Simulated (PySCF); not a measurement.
# C4H7B: excited-state calculation

- system: C4H7B, SMILES BC(C)=C=C
- method: TDA OPBE/def2-SVP, vertical, gas phase, core orbitals frozen in the response (PySCF 2.14.0)

The run did not end well. The geometry comes from this level: GFN2-xTB.

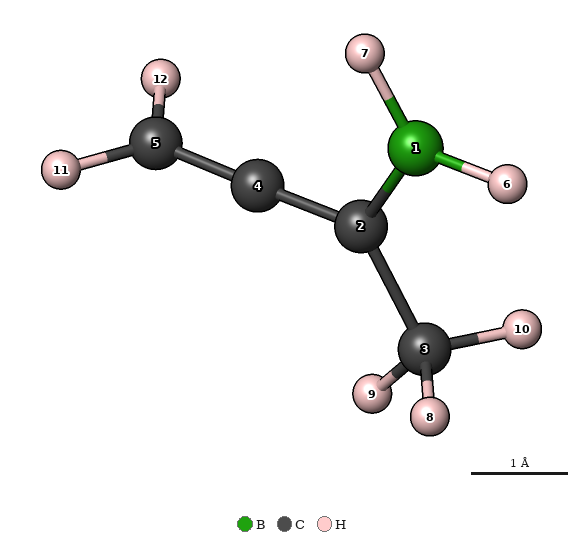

Fig. 1: The structure as given in the input (ball-and-stick view, seen at a tilt; atoms are numbered from 1 in the order of the input).

**What the run reported**

- outcome: not converged
- total energy: −181.196403 hartree
- HOMO: −6.49 eV
- LUMO: −2.60 eV
- dipole moment: 1.32 D
- mean polarisability: 59.77 a.u.
- lowest singlet excitation: 3.98 eV
- hardware: 1 CPU thread, shared host
- wall time: 8.2 s
- peak memory: 0.45 GiB

Some settings of this run were drawn to be unusual or wrong. The run did not converge. At least one of its steps failed, so the values that rest on that step are not results. Checks after the run noted: response equations did not converge.

**Input file**
```
{"job": {"kind": "uv", "xc": "OPBE", "basis": "def2-SVP", "nstates": 1, "ntriplets": 2, "tda": true, "max_iter": 3, "scf": {"max_cycle": 93}}, "charge": 0, "multiplicity": 1}
B     -0.953453     1.296945     0.778500
C     -0.312462     0.091006     0.072573
C     -1.160431    -1.039771    -0.467861
C      0.993526     0.041348    -0.062447
C      2.279398     0.022262    -0.180586
H     -2.116005     1.350044     0.899572
H     -0.275647     2.156096     1.190648
H     -1.885351    -0.649420    -1.180140
H     -0.552297    -1.795366    -0.961830
H     -1.710900    -1.508557     0.346454
H      2.780752     0.452827    -1.033004
H      2.914068    -0.418099     0.572093
```

The first line tells a small driver script what to run in PySCF; the rest is the geometry in Å.

Command:
```bash
OMP_NUM_THREADS=1 python <driver script> task.json out
```

**Log**
```
final grid: 93648 points
cycle   1  E = -181.1436659180  dE =  2.627e-01  |g| = 4.055e-01  |ddm| = 3.668e+00
cycle   2  E = -181.1032846657  dE =  4.038e-02  |g| = 5.584e-01  |ddm| = 1.182e+00
cycle   3  E = -181.1854786920  dE = -8.219e-02  |g| = 1.905e-01  |ddm| = 7.598e-01
cycle   4  E = -181.1958572489  dE = -1.038e-02  |g| = 4.028e-02  |ddm| = 2.337e-01
cycle   5  E = -181.1963522763  dE = -4.950e-04  |g| = 1.192e-02  |ddm| = 5.940e-02
cycle   6  E = -181.1964010009  dE = -4.872e-05  |g| = 2.680e-03  |ddm| = 1.799e-02
cycle   7  E = -181.1964019145  dE = -9.136e-07  |g| = 1.906e-03  |ddm| = 3.796e-03
cycle   8  E = -181.1964030068  dE = -1.092e-06  |g| = 2.402e-04  |ddm| = 2.211e-03
cycle   9  E = -181.1964030225  dE = -1.575e-08  |g| = 2.807e-05  |ddm| = 3.133e-04
cycle  10  E = -181.1964030227  dE = -1.838e-10  |g| = 1.297e-05  |ddm| = 5.586e-05
converged SCF energy = -181.1964030227

Static polarisability (au): isotropic 59.766, principal 35.959 51.275 92.065

Singlet excitations
state   eV       nm        f      main configurations
  1   3.9796    311.5   0.00000   H->L 1.00

Triplet excitations (Tamm-Dancoff, eV): 3.3960 3.6799
```

Hardware used: one thread of Arm Neoverse V1. The machine was shared with other jobs.
